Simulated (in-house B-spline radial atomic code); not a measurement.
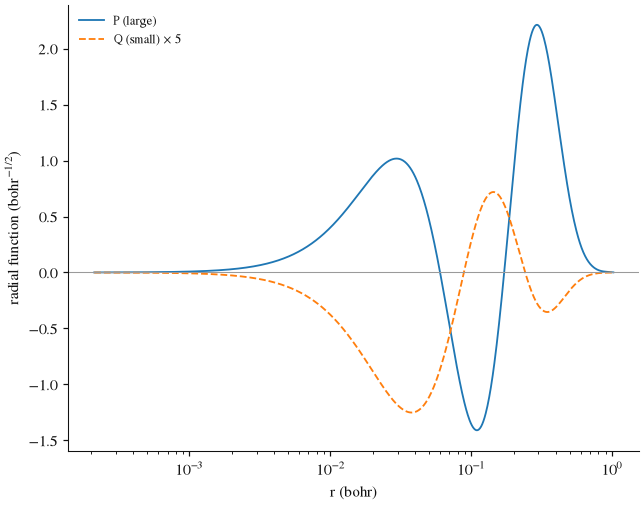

System: Am⁶³⁺ (Z = 95, 32 electrons), configuration [Ar] 3d10 4s2 4p2 (open shells shared over both j by 2j + 1). All numbers are computed, not measured: Dirac-Coulomb PW91, spherical fractional occupations, Fermi nucleus, basis-set limit (an in-house B-spline radial code).

The plot shows the large and small radial components of the 4p3/2 spinor.

Describe it and give its main numbers.

Answer. The spinor has κ = −2: the large component has l = 1 and 2 radial nodes (r = 0.0601 and 0.171 bohr), the small one has l = 2. The small component carries 0.48 % of the norm; ⟨r⟩ = 0.292 bohr and the eigenvalue is −4242 eV.

Run time: the calculation behind this took 1.5 s on one thread (processor not recorded).
